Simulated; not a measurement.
# CH7AlO (SMILES C[OH+][AlH3-]): what the fields show

```xyz
10

C    -1.0490    0.6200   -0.6687
O     0.3390    0.2668   -0.5993
Al    1.0279   -0.6408    1.0309
H    -1.2188    1.2691   -1.5278
H    -1.6706   -0.2750   -0.7245
H    -1.2696    1.1612    0.2492
H     0.6244   -0.1704   -1.4079
H    -0.0502   -1.8236    1.1470
H     0.8889    0.5586    2.0765
H     2.4612   -1.0171    0.4275
```

Geometry: PBE0-D4/def2-TZVP.

All numbers below come from an electronic-structure code, isolated molecule in a Gaussian basis; Hartree-Fock.

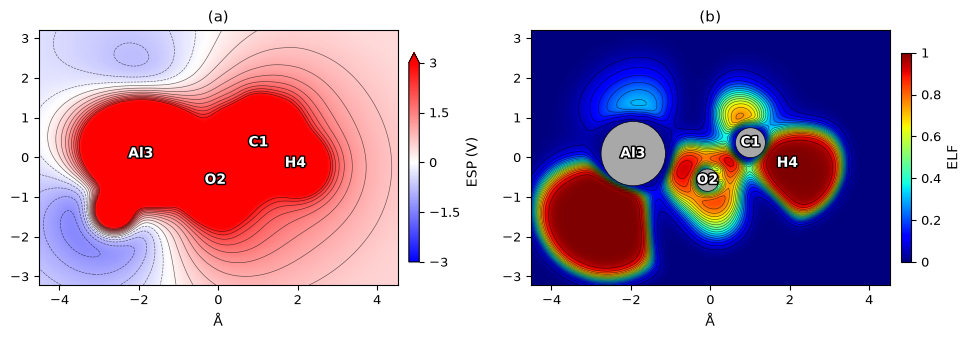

Figure 1. (a) electrostatic potential; (b) ELF on the plane of atoms C1, O2 and Al3. Grey discs cover the atomic cores in the ELF map.

### Interpret the plot.

Atoms in the plane: C, O, Al and H.
C–O (1.43 Å): the ELF peaks at about 0.95 between the atoms; a shared but strongly polarised pair.
Al–O (1.99 Å): the ELF peaks at about 0.90 in the valence shell of O, 0.7 Å from its nucleus, and is about 0.45 at the midpoint.
C–H (1.09 Å): the ELF climbs to about 1 towards the hydrogen, as it does in any bond to H; a covalent bond by its length.
In this plane, outside the dense part of the molecule, the potential is most negative (−1.4 V) near H10, which lies off the plane.

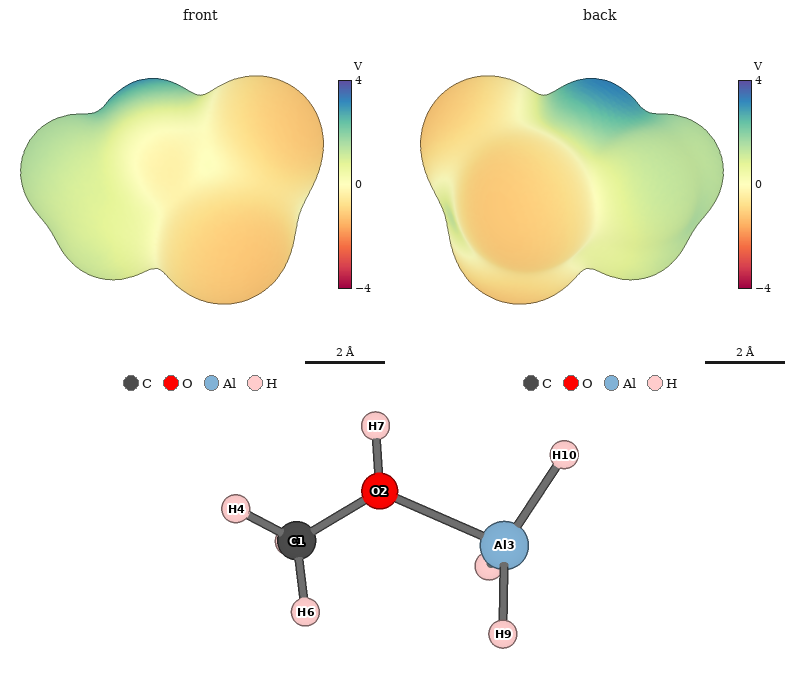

Figure 2. The electrostatic potential painted on the density surface at 0.001 e/bohr³, seen from the front and from behind; the colour scale runs from red (negative) to blue (positive). The bare structure is drawn below in the same view.

### Which sites attract a positive test charge, and which a negative one?

A positive charge is drawn to the negative regions and a negative charge to the positive ones. The most negative region (about −1.2 V) lies over H9 and H10, the most positive (about +3.2 V) over H7.

### What dipole moment does the calculation give?

Its dipole moment is 5.43 D.

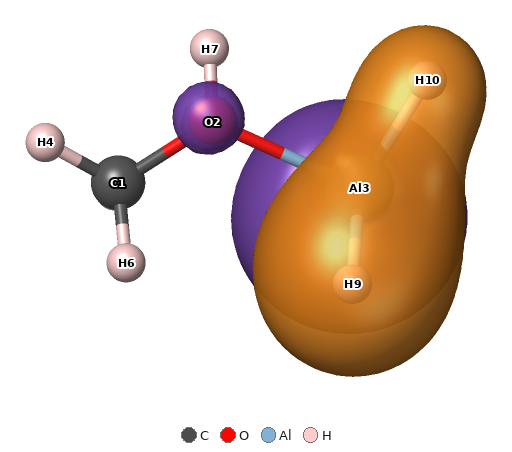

Figure 3. The HOMO at ±0.08 Å⁻³ᐟ² (orange and purple are the two phases), seen across its widest extent.

### Where does this orbital lie, and at what energy?

Its weight (Hirshfeld) is mainly on H8 (about 40 %), Al3 (about 35 %) and H9 (about 20 %). Its energy is −10.55 eV.

The run behind this (10 atoms in its input) took 2.9 s on one thread of Arm Neoverse V2. The command was `dft run job.yaml --threads 1 --pin off --max-ram 2610MiB --events-out events.jsonl --progress --plain --runs-dir runs`. The host was shared with other jobs. The program was a development build.
